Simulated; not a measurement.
**K6Ti: one candidate of a structure search**

The task: take a trial cell of K6Ti to zero force and stress.

Computed with an electronic-structure code (DFT PBE, scalar-relativistic, plane waves, PAW, unless a step's input says otherwise).

1 further run of the same task is left out (it didn't finish).

## 1. Starting point

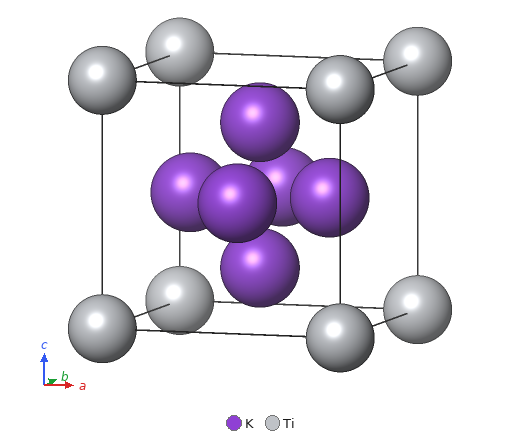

The starting structure, seen slightly off an axis (potassium purple, titanium light grey). Atoms on the faces are drawn again on the opposite ones.

Coordinates:

```xyz
7
Lattice="6.0199 0.0000 0.0000 0.0000 6.0199 0.0000 0.0000 0.0000 6.0199" Properties=species:S:1:pos:R:3 pbc="T T T"
K     1.2461    3.0099    3.0099
K     3.0099    1.2461    3.0099
K     4.7737    3.0099    3.0099
K     3.0099    4.7737    3.0099
K     3.0099    3.0099    1.2461
K     3.0099    3.0099    4.7737
Ti    0.0000    0.0000    0.0000
```

A structure generator made this guess: species swapped into a database cell of NdB6 (Pm-3m, No. 221), with Ti on the Nd sites and K on the B sites. Its size is a rough estimate.

## 2. The guess as it stands, on a coarse mesh

File input.yaml:

```yaml
crystal:
  lattice:
    - [6.01985599, 0.0, 0.0]
    - [0.0, 6.01985599, 0.0]
    - [0.0, 0.0, 6.01985599]
  atoms:
    - { symbol: K, position: [0.207, 0.5, 0.5] }
    - { symbol: K, position: [0.5, 0.207, 0.5] }
    - { symbol: K, position: [0.793, 0.5, 0.5] }
    - { symbol: K, position: [0.5, 0.793, 0.5] }
    - { symbol: K, position: [0.5, 0.5, 0.207] }
    - { symbol: K, position: [0.5, 0.5, 0.793] }
    - { symbol: Ti, position: [0.0, 0.0, 0.0] }
basis:
  ecutwfc: 420
kpoints:
  mp_grid: { grid: [4, 4, 4] }
hamiltonian:
  xc: pbe
scf:
  occupations: { method: gaussian, width: 0.1 }
  lower_state_search: "off"
output:
  forces: true
  stress: true
  eigenvalues: true
```

The run is started by

```bash
$ dft run input.yaml --threads 1 --pin off --max-ram 2560MiB --backend cpu --events-out ev --progress --plain --runs-dir out
```

Output, shortened:

```text
[...]
SCF converged after 22 iterations
Free energy (F): -11705.899328 eV
[...]
E sigma→0 (E₀):  -11705.857407 eV
Entropy (-TS):   -0.083843 eV (-11.978 meV/atom)
Fermi energy:    6.544768 eV
[...]
--- Forces (eV/Å), atoms counted from 1 ---
  atom   1  K     -3.16763813    -0.00000000     0.00000000
  atom   2  K      0.00000000    -3.16763813     0.00000000
  atom   3  K      3.16763813     0.00000000    -0.00000000
  atom   4  K     -0.00000000     3.16763813     0.00000000
  atom   5  K      0.00000000     0.00000000    -3.16763813
  atom   6  K      0.00000000     0.00000000     3.16763813
  atom   7  Ti     0.00000000    -0.00000000    -0.00000000
[...]
--- Stress (GPa, compression-positive) ---
       13.399624       0.000000       0.000000
        0.000000      13.399624       0.000000
        0.000000       0.000000      13.399624
  P = ⅓ Tr σ = 13.3996 GPa (133.996 kbar)
--- Band table (eV; the first three rows and the last of 10) ---
[...]
```

It took 46 s on 1 thread of Intel Xeon at 2.50GHz (Skylake/Cascade Lake), shared host; peak memory 0.48 GiB.

From the probe: pressure 13.4 GPa, largest force 3.17 eV/Å, gap on this mesh none (metal). A guess like this is first relaxed loosely on the coarse mesh.

## 3. Coarse relaxation

Changes to input.yaml since step 2:

```diff
@@ -26 +26,6 @@
   eigenvalues: true
+relax:
+  adjacent_minimum: "off"
+  f_tol: 0.04
+  max_steps: 70
+  cell: { stress_tol: 0.4 }
```

The run is started by

```bash
$ dft run input.yaml --threads 1 --pin off --max-ram 2560MiB --backend cpu --events-out ev --progress --plain --runs-dir out
```

Output:

```text
Warning: RAYON_NUM_THREADS=1 ignored (pool sized by the plan → 1); use --threads N
Engine: dft, x86_64-unknown-linux-gnu
Pseudopotentials: kind: paw
Pseudopotential: K, paw, valence charge 9, recommended cutoff 420 eV (normal), K.paw
Pseudopotential: Ti, paw, valence charge 12, recommended cutoff 420 eV (normal), Ti.paw
Functional definition: PBE
  parameter kappa = 0.804
  parameter beta = 0.06672455060314922
  exchange = pbe_x(kappa = kappa, mu = beta*pi^2/3)
  correlation = pbe_c(beta = beta)
Crystal: 7 atoms, lattice volume = 218.152 Å³
Basis set: ecut = 420 eV, 4337 PW (Γ), exchange–correlation on 90×90×90 points (8 copies of the dense FFT grid, shifted against one another)
Bands: 40, of which v1, the nominal top of the filled ones, is band 33 counted from 1 (32 counted from 0)
Symmetry: 48 space group operations
Space group: Pm-3m (ITA 221), of the structure as read, at distance tolerance 6.0e-5 Å
k-points: 10 of 64
Non-local potential: K, projectors of the file, l = 0: 3, l = 1: 2, l = 2: 2
Non-local potential: Ti, projectors of the file, l = 0: 3, l = 1: 2, l = 2: 3, l = 3: 1
PAW form: soft (Blöchl's): semilocal exchange-correlation on the pseudo side does not see the compensation charge
PAW one-centre angular grid: K, 110 points (default); XC on 64 Gauss nodes
PAW one-centre angular grid: Ti, 590 points (default); XC on 64 Gauss nodes
Initial density: superposition of atomic densities (neutral atoms: chi_scale 0, normalization atom), corrected by the library's trained network
Initial wavefunctions: pseudopotential atomic-orbital guess
Functional: x = pbe(κ = 0.804, μ = 0.2195149727645171), c = pbe(β = 0.06672455060314922)
SCF iter   1: F=—  HF=-12221.062225 eV  |F-HF|=—  |Δ(HF+E_count)|=         —  Δρ=6.08e-1  dr2=1.37e3  ethr=1.77e-3  ⟨swp⟩=13.2  Hψ=2788  notcnv=0  defer=12
preconditioner: auto → Resta (q_TF=auto, 2.235 Å⁻¹)  ε∞=1.6  [insulator: Δε(μ)=10.442 eV  Ē_g=21.715 eV  σ=0.100 eV  W_gap=1.00  n_scr=32 (ndim 8)  ℏωp=17.1 eV  f_vac=0.213  D(μ)=0.00/eV (n_scr^D=0)  ε∞_Penn≈1.6  vacuum switching on, ρ_ref=3.4e-2 e/Å³]
SCF iter   2: F=—  HF=-11922.665059 eV  |F-HF|=—  |Δ(HF+E_count)|=    2.98e2  Δρ=5.47e-1  dr2=1.33e3  ethr=1.77e-3  ⟨swp⟩=12.9  Hψ=2481  notcnv=0  defer=38
preconditioner: auto → LDOS  [metal: Δε(μ)=0.080 eV  Ē_g=2.908 eV  σ=0.100 eV  W_gap=0.42  n_scr=32 (ndim 8)  ℏωp=10.1 eV  f_vac=0.188  D(μ)=6.84/eV (n_scr^D=56)  β→1.0]
SCF iter   3: F=—  HF=-11723.009663 eV  |F-HF|=—  |Δ(HF+E_count)|=    2.00e2  Δρ=1.94e-1  dr2=2.30e2  ethr=1.77e-3  ⟨swp⟩=15.0  Hψ=4416  notcnv=0  defer=9
SCF iter   4: F=—  HF=-11713.420797 eV  |F-HF|=—  |Δ(HF+E_count)|=    9.59e0  Δρ=8.25e-2  dr2=4.37e1  ethr=1.77e-3  ⟨swp⟩=13.4  Hψ=2320  notcnv=0  defer=25
SCF iter   5: F=—  HF=-11708.521472 eV  |F-HF|=—  |Δ(HF+E_count)|=    4.90e0  Δρ=6.95e-2  dr2=2.75e1  ethr=1.77e-3  ⟨swp⟩=10.4  Hψ=1461  notcnv=0  defer=15
SCF iter   6: F=—  HF=-11708.459669 eV  |F-HF|=—  |Δ(HF+E_count)|=   6.18e-2  Δρ=1.32e-1  dr2=9.52e1  ethr=1.77e-3  ⟨swp⟩=6.3  Hψ=1362  notcnv=0  defer=11  recentre
SCF iter   7: F=—  HF=-11711.333729 eV  |F-HF|=—  |Δ(HF+E_count)|=    2.87e0  Δρ=7.88e-2  dr2=3.55e1  ethr=1.77e-3  ⟨swp⟩=10.0  Hψ=1798  notcnv=0  defer=10
SCF iter   8: F=—  HF=-11706.585504 eV  |F-HF|=—  |Δ(HF+E_count)|=    4.75e0  Δρ=4.86e-2  dr2=1.09e1  ethr=1.77e-3  ⟨swp⟩=5.7  Hψ=1199  notcnv=1  defer=9
SCF iter   9: F=—  HF=-11708.735072 eV  |F-HF|=—  |Δ(HF+E_count)|=    2.15e0  Δρ=1.40e-1  dr2=1.04e2  ethr=1.77e-3  ⟨swp⟩=5.3  Hψ=1283  notcnv=0  defer=3  recentre
SCF iter  10: F=—  HF=-11707.226134 eV  |F-HF|=—  |Δ(HF+E_count)|=    1.51e0  Δρ=5.93e-2  dr2=1.81e1  ethr=1.77e-3  ⟨swp⟩=5.9  Hψ=1343  notcnv=1  defer=7
SCF iter  11: F=—  HF=-11706.561084 eV  |F-HF|=—  |Δ(HF+E_count)|=   6.65e-1  Δρ=4.84e-2  dr2=1.17e1  ethr=1.77e-3  ⟨swp⟩=4.3  Hψ=594  notcnv=0  defer=5
SCF iter  12: F=—  HF=-11705.914079 eV  |F-HF|=—  |Δ(HF+E_count)|=   6.47e-1  Δρ=4.41e-3  dr2=8.08e-2  ethr=1.77e-3  ⟨swp⟩=4.3  Hψ=741  notcnv=0  defer=3
SCF iter  13: F=—  HF=-11706.299458 eV  |F-HF|=—  |Δ(HF+E_count)|=   3.85e-1  Δρ=4.02e-2  dr2=8.12e0  ethr=1.22e-4  ⟨swp⟩=4.4  Hψ=940  notcnv=0  defer=3
SCF iter  14: F=—  HF=-11706.023757 eV  |F-HF|=—  |Δ(HF+E_count)|=   2.76e-1  Δρ=2.53e-2  dr2=3.13e0  ethr=1.22e-4  ⟨swp⟩=3.4  Hψ=859  notcnv=0  defer=3
SCF iter  15: F=—  HF=-11705.991447 eV  |F-HF|=—  |Δ(HF+E_count)|=   3.23e-2  Δρ=2.55e-2  dr2=3.40e0  ethr=1.22e-4  ⟨swp⟩=4.5  Hψ=1008  notcnv=0  defer=3
SCF iter  16: F=—  HF=-11705.901061 eV  |F-HF|=—  |Δ(HF+E_count)|=   9.04e-2  Δρ=2.72e-3  dr2=4.56e-2  ethr=1.22e-4  ⟨swp⟩=3.1  Hψ=565  notcnv=0  defer=2
SCF iter  17: F=—  HF=-11705.900687 eV  |F-HF|=—  |Δ(HF+E_count)|=   3.74e-4  Δρ=2.39e-3  dr2=3.15e-2  ethr=6.91e-5  ⟨swp⟩=1.0  Hψ=423  notcnv=0  defer=2
SCF iter  18: F=—  HF=-11705.899811 eV  |F-HF|=—  |Δ(HF+E_count)|=   8.76e-4  Δρ=9.11e-5  dr2=3.01e-5  ethr=4.78e-5  ⟨swp⟩=1.6  Hψ=407  notcnv=0  defer=2
SCF iter  19: F=—  HF=-11705.899329 eV  |F-HF|=—  |Δ(HF+E_count)|=   4.82e-4  Δρ=9.83e-5  dr2=6.28e-5  ethr=4.57e-8  ⟨swp⟩=4.1  Hψ=780  notcnv=0  defer=2
SCF iter  20: F=—  HF=-11705.899328 eV  |F-HF|=—  |Δ(HF+E_count)|=   4.97e-7  Δρ=4.87e-5  dr2=1.17e-5  ethr=4.57e-8  ⟨swp⟩=1.2  Hψ=407  notcnv=0  defer=2
SCF iter  21: F=—  HF=-11705.899328 eV  |F-HF|=—  |Δ(HF+E_count)|=   4.70e-8  Δρ=1.41e-5  dr2=6.06e-7  ethr=1.77e-8  ⟨swp⟩=1.4  Hψ=411  notcnv=0  defer=2
SCF iter  22: F=-11705.899328 eV  HF=-11705.899328 eV  |F-HF|=6.78e-8  |Δ(HF+E_count)|=   2.12e-8  Δρ=3.82e-6  dr2=7.79e-8  ethr=1.52e-10  ⟨swp⟩=12.1  Hψ=2145  notcnv=0
SCF 1 converged in 22 iterations: F = -11705.899328 eV  dr2 = 7.79e-8
relax step   1: F+E_penalty+E_count = -11705.89932806 eV  Δ(F+E_penalty+E_count) = +0.000e0 eV  max|allowed force component| = 3.168e0 eV/Å  Δτ_max = 0.0000 Å  P = +13.400 GPa  Ω = 218.152 Å³  (22 SCF iters, dr2 threshold 1.00e-7 eV, accepted)
[... from here on, the SCF cycles and remarks between the steps are left out ...]
relax step   2: F+E_penalty+E_count = -11708.75358263 eV  Δ(F+E_penalty+E_count) = -2.854e0 eV  max|allowed force component| = 1.377e0 eV/Å  Δτ_max = 0.0500 Å  P = +8.725 GPa  Ω = 251.671 Å³  energy of the carried Pulay correction = -8.649e-4 eV  (10 SCF iters, dr2 threshold 7.00e-7 eV, accepted)
relax step   3: F+E_penalty+E_count = -11710.74417848 eV  Δ(F+E_penalty+E_count) = -1.991e0 eV  max|allowed force component| = 9.043e-1 eV/Å  Δτ_max = 0.0337 Å  P = +6.708 GPa  Ω = 288.428 Å³  energy of the carried Pulay correction = -1.683e-3 eV  (9 SCF iters, dr2 threshold 7.00e-7 eV, accepted)
relax step   4: F+E_penalty+E_count = -11712.42168759 eV  Δ(F+E_penalty+E_count) = -1.678e0 eV  max|allowed force component| = 3.151e-1 eV/Å  Δτ_max = 0.0469 Å  P = +5.146 GPa  Ω = 328.602 Å³  energy of the carried Pulay correction = -2.454e-3 eV  (9 SCF iters, dr2 threshold 7.00e-7 eV, accepted)
relax step   5: F+E_penalty+E_count = -11713.60292167 eV  Δ(F+E_penalty+E_count) = -1.181e0 eV  max|allowed force component| = 7.752e-2 eV/Å  Δτ_max = 0.0331 Å  P = +3.266 GPa  Ω = 372.323 Å³  energy of the carried Pulay correction = -3.178e-3 eV  (10 SCF iters, dr2 threshold 7.00e-7 eV, accepted)
relax step   6: F+E_penalty+E_count = -11714.20991017 eV  Δ(F+E_penalty+E_count) = -6.070e-1 eV  max|allowed force component| = 2.795e-1 eV/Å  Δτ_max = 0.0188 Å  P = +0.987 GPa  Ω = 419.814 Å³  energy of the carried Pulay correction = -3.856e-3 eV  (11 SCF iters, dr2 threshold 7.00e-7 eV, accepted)
relax step   7: F+E_penalty+E_count = -11714.27811656 eV  Δ(F+E_penalty+E_count) = -6.821e-2 eV  max|allowed force component| = 1.908e-1 eV/Å  Δτ_max = 0.0042 Å  P = -0.089 GPa  Ω = 441.661 Å³  energy of the carried Pulay correction = -4.138e-3 eV  (8 SCF iters, dr2 threshold 7.00e-7 eV, accepted)
relax step   8: F+E_penalty+E_count = -11714.28836575 eV  Δ(F+E_penalty+E_count) = -1.025e-2 eV  max|allowed force component| = 1.863e-2 eV/Å  Δτ_max = 0.0150 Å  P = +0.024 GPa  Ω = 439.297 Å³  energy of the carried Pulay correction = -4.108e-3 eV  (6 SCF iters, dr2 threshold 7.00e-7 eV, accepted)
relax step   9: F+E_penalty+E_count = -11715.30105860 eV  Δ(F+E_penalty+E_count) = -1.013e0 eV  max|allowed force component| = 1.392e-2 eV/Å  Δτ_max = 0.0000 Å  P = +2.724 GPa  Ω = 439.297 Å³  stress off target by 2.72e0 GPa  SCF on the basis re-selected at this cell (its energy is not comparable with the rows above)  (11 SCF iters)
relax step  10: F+E_penalty+E_count = -11716.07783532 eV  Δ(F+E_penalty+E_count) = -7.768e-1 eV  max|allowed force component| = 4.112e-2 eV/Å  Δτ_max = 0.0011 Å  P = +1.919 GPa  Ω = 493.571 Å³  energy of the carried Pulay correction = -1.073e-3 eV  (11 SCF iters, dr2 threshold 7.00e-7 eV, accepted)
relax step  11: F+E_penalty+E_count = -11716.65316780 eV  Δ(F+E_penalty+E_count) = -5.753e-1 eV  max|allowed force component| = 5.986e-2 eV/Å  Δτ_max = 0.0054 Å  P = +1.341 GPa  Ω = 550.620 Å³  energy of the carried Pulay correction = -2.244e-3 eV  (9 SCF iters, dr2 threshold 7.00e-7 eV, accepted)
relax step  12: F+E_penalty+E_count = -11717.08079682 eV  Δ(F+E_penalty+E_count) = -4.276e-1 eV  max|allowed force component| = 5.631e-2 eV/Å  Δτ_max = 0.0108 Å  P = +0.891 GPa  Ω = 611.898 Å³  energy of the carried Pulay correction = -3.295e-3 eV  (8 SCF iters, dr2 threshold 7.00e-7 eV, accepted)
relax step  13: F+E_penalty+E_count = -11717.36973965 eV  Δ(F+E_penalty+E_count) = -2.889e-1 eV  max|allowed force component| = 3.335e-2 eV/Å  Δτ_max = 0.0159 Å  P = +0.461 GPa  Ω = 679.315 Å³  energy of the carried Pulay correction = -4.265e-3 eV  (9 SCF iters, dr2 threshold 7.00e-7 eV, accepted)
relax step  14: F+E_penalty+E_count = -11717.47355542 eV  Δ(F+E_penalty+E_count) = -1.038e-1 eV  max|allowed force component| = 1.283e-2 eV/Å  Δτ_max = 0.0164 Å  P = -0.007 GPa  Ω = 749.651 Å³  energy of the carried Pulay correction = -5.120e-3 eV  (10 SCF iters, dr2 threshold 5.30e-7 eV, accepted)
relax step  15: F+E_penalty+E_count = -11717.72123892 eV  Δ(F+E_penalty+E_count) = -2.477e-1 eV  max|allowed force component| = 1.356e-2 eV/Å  Δτ_max = 0.0000 Å  P = +0.496 GPa  Ω = 749.651 Å³  stress off target by 4.96e-1 GPa  SCF on the basis re-selected at this cell (its energy is not comparable with the rows above)  (12 SCF iters)
relax step  16: F+E_penalty+E_count = -11717.90155296 eV  Δ(F+E_penalty+E_count) = -1.803e-1 eV  max|allowed force component| = 6.716e-4 eV/Å  Δτ_max = 0.0146 Å  P = +0.354 GPa  Ω = 818.030 Å³  energy of the carried Pulay correction = -6.044e-4 eV  (8 SCF iters, dr2 threshold 6.15e-7 eV, accepted)
relax step  17: F+E_penalty+E_count = -11718.04167740 eV  Δ(F+E_penalty+E_count) = -1.401e-1 eV  max|allowed force component| = 2.609e-2 eV/Å  Δτ_max = 0.0056 Å  P = +0.217 GPa  Ω = 897.477 Å³  energy of the carried Pulay correction = -1.397e-3 eV  (13 SCF iters, accepted)
relax step  18: F+E_penalty+E_count = -11718.12401608 eV  Δ(F+E_penalty+E_count) = -8.234e-2 eV  max|allowed force component| = 5.062e-2 eV/Å  Δτ_max = 0.0333 Å  P = +0.117 GPa  Ω = 982.079 Å³  energy of the carried Pulay correction = -2.121e-3 eV  (12 SCF iters, accepted)
relax step  19: F+E_penalty+E_count = -11718.15187193 eV  Δ(F+E_penalty+E_count) = -2.786e-2 eV  max|allowed force component| = 1.782e-2 eV/Å  Δτ_max = 0.0095 Å  P = -0.021 GPa  Ω = 1074.024 Å³  energy of the carried Pulay correction = -2.799e-3 eV  (11 SCF iters, dr2 threshold 1.60e-7 eV, accepted)
relax step  20: F+E_penalty+E_count = -11718.18568998 eV  Δ(F+E_penalty+E_count) = -3.382e-2 eV  max|allowed force component| = 1.766e-2 eV/Å  Δτ_max = 0.0000 Å  P = +0.046 GPa  Ω = 1074.024 Å³  stress off target by 4.59e-2 GPa  SCF on the basis re-selected at this cell (its energy is not comparable with the rows above)  (9 SCF iters)
basis re-selected at this cell: Δ(F+E_penalty+E_count) = -3.382e-2 eV, ΔP = +0.067 GPa vs the last step (what re-selecting the basis moved, of the pressure what is left beyond the Pulay correction that the steps carried, after the strain that the cell walked since its last selection, with what the two solves' SCF thresholds leave and, on support functions, any second-order correction that the steps lacked; it is no measure of the basis error at this ecutwfc). The dense FFT grid was sized anew with the basis: this SCF ran on 72×72×72 points, the steps before it on 64×64×64, so part of this shift can come from that change (see relax.cell in the input reference). This SCF's stress stands 4.59e-2 GPa from its target on what of the cell is left free (relax.cell.stress_tol is 4.00e-1 GPa) and its largest allowed force component is 1.77e-2 eV/Å (relax.f_tol is 4.00e-2 eV/Å): within both
SCF converged after 9 iterations
Free energy (F): -11718.185690 eV
Harris-Foulkes:  -11718.185690 eV  (|F-HF|=2.98e-10)
Internal energy: -11717.988333 eV  (E = F + TS)
E sigma→0 (E₀):  -11718.087012 eV
Entropy (-TS):   -0.197357 eV (-28.194 meV/atom)
Fermi energy:    -0.578558 eV
--- Per-component energies (eV) ---
  E_band       = -1326.941917
  E_kinetic    = 1776.150194
  E_local      = -8085.631045  (includes V_loc(G=0)·N_el)
  E_nonlocal   = 92.602843
  E_hartree    = 3162.376639
  E_xc         = -891.120202
  E_vxc        = -1088.119872  (∫ρ·V_xc dr)
  E_paw        = -5740.407896  (= ΣΔE_a)
  E_vpaw       = -346.697149  (= ΣTr[D̂ρ^β])
  E_aug_tail   = 0.000103  (compensation charges beyond the density's cutoff)
  E_ewald      = -2031.958969
  E_smearing   = -0.197357  (= −TS)
  E_closure    = -0.000000  (closes the sum)
  Σ components = -11718.185690   (vs F -11718.185690, Δ=0.00e0)
--- Forces (eV/Å), atoms counted from 1 ---
  atom   1  K      0.01766087    -0.00000000    -0.00000000
  atom   2  K      0.00000000     0.01766087     0.00000000
  atom   3  K     -0.01766087     0.00000000     0.00000000
  atom   4  K      0.00000000    -0.01766087    -0.00000000
  atom   5  K      0.00000000    -0.00000000     0.01766087
  atom   6  K     -0.00000000     0.00000000    -0.01766087
  atom   7  Ti    -0.00000000     0.00000000     0.00000000
  max |Σ_I F_I| component: 1.39e-17 eV/Å
--- Stress (GPa, compression-positive) ---
        0.045906      -0.000000      -0.000000
       -0.000000       0.045906       0.000000
       -0.000000       0.000000       0.045906
  P = ⅓ Tr σ = 0.0459 GPa (0.459 kbar)
--- Band table (eV; the first three rows and the last of 10) ---
  k-point 0: bands = ["-58.5796", "-34.8487", "-34.8487", "-34.8487", "-33.0221", "-33.0178", "-33.0178", "-33.0137", "-33.0137", "-33.0137", "-16.5726", "-16.5196", "-16.5196", "-16.5148", "-16.5148", "-16.5148", "-16.5128", "-16.5128", "-16.5128", "-16.5013", "-16.5013", "-16.5013", "-16.4779", "-16.4779", "-16.4779", "-16.4462", "-16.4462", "-16.4462", "-1.9878", "-1.3695", "-0.5561", "-0.5561", "-0.5561", "-0.4246", "-0.4246", "-0.2150", "-0.2150", "-0.2150", "-0.1733", "-0.1733"]
[... 3 lines left out ...]
--- Relaxed structure (17 steps of the walk, 17 accepted, 3 SCFs on fresh bases) ---
  F+E_penalty+E_count = -11718.18568998 eV   max|allowed force component| = 1.766e-2 eV/Å   (the final SCF, on the basis selected at the relaxed cell)
  cell:  # Å, volume = 1074.0238 Å³
    - [10.240896362094054, 3.871921659028511e-34, -1.3160521286646113e-33]
    - [6.493995031230711e-33, 10.240896362094054, 5.135813185032629e-34]
    - [-2.8567960841743993e-33, 1.5407439555097887e-33, 10.240896362094054]
  atoms:
    - { symbol: K, position: [0.195085836172971, 0.5, 0.5] }
    - { symbol: K, position: [0.5, 0.195085836172971, 0.5] }
    - { symbol: K, position: [0.8049141638270293, 0.5, 0.5] }
    - { symbol: K, position: [0.5, 0.8049141638270293, 0.5] }
    - { symbol: K, position: [0.5, 0.5, 0.195085836172971] }
    - { symbol: K, position: [0.5, 0.5, 0.8049141638270293] }
    - { symbol: Ti, position: [-2.140668692327544e-18, -4.528337618385179e-19, -2.6758358654094275e-19] }
```

It took 12 min on 1 thread of Intel Xeon at 2.50GHz (Skylake/Cascade Lake), shared host; peak memory 1.1 GiB.

Relaxation path:

```csv
step,E - E(step 1) (eV/cell),largest force component (eV/Å),pressure (GPa),volume (Å³)
1,0.0000,3.1676,13.40,218.15
2,-2.8543,1.3766,8.72,251.67
3,-4.8449,0.9043,6.71,288.43
4,-6.5224,0.3151,5.15,328.60
5,-7.7036,0.0775,3.27,372.32
6,-8.3106,0.2795,0.99,419.81
7,-8.3788,0.1908,-0.09,441.66
8,-8.3890,0.0186,0.02,439.30
9,-9.4017,0.0139,2.72,439.30
10,-10.1785,0.0411,1.92,493.57
11,-10.7538,0.0599,1.34,550.62
12,-11.1815,0.0563,0.89,611.90
13,-11.4704,0.0333,0.46,679.32
14,-11.5742,0.0128,-0.01,749.65
15,-11.8219,0.0136,0.50,749.65
16,-12.0022,0.0007,0.35,818.03
17,-12.1423,0.0261,0.22,897.48
18,-12.2247,0.0506,0.12,982.08
19,-12.2525,0.0178,-0.02,1074.02
20,-12.2864,0.0177,0.05,1074.02
```

Step 1 is the start. Steps 9, 15, 20 each repeat the geometry before them on a plane-wave basis chosen anew, so the energy can jump there without any move.

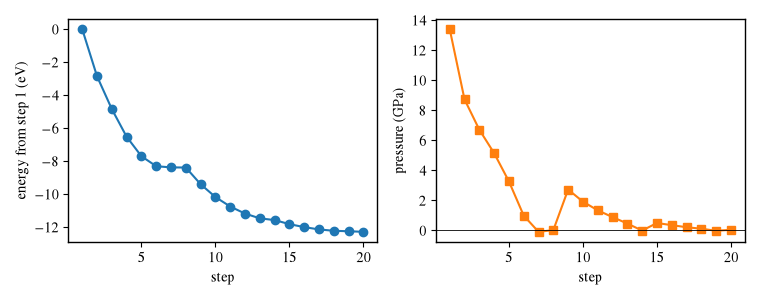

Energy and pressure along the relaxation.

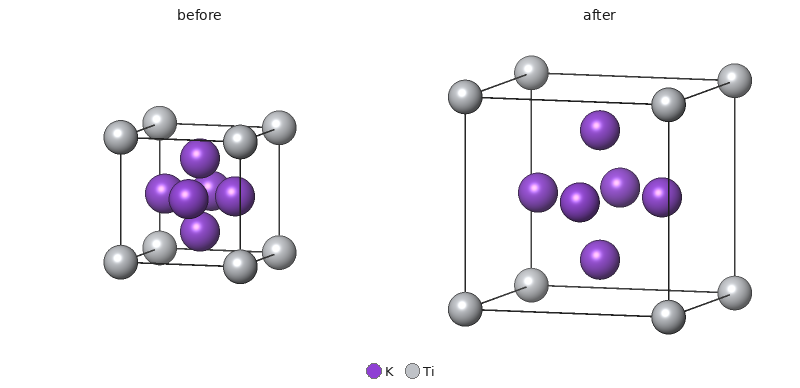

Before and after, at one scale.

|  | before | after | change |
| --- | --- | --- | --- |
| a (Å) | 6.020 | 10.241 | +70.1 % |
| b (Å) | 6.020 | 10.241 | +70.1 % |
| c (Å) | 6.020 | 10.241 | +70.1 % |
| volume (Å³/atom) | 31.16 | 153.43 | +392.3 % |
| shortest distance (Å) | 2.492 | 3.996 | +60.3 % |
| space group (0.01 Å) | Pm-3m | Pm-3m | same |

Forces and stress were held to the start's 48 operations: a distortion of lower symmetry was not tested.

[end of part 1 of 3]
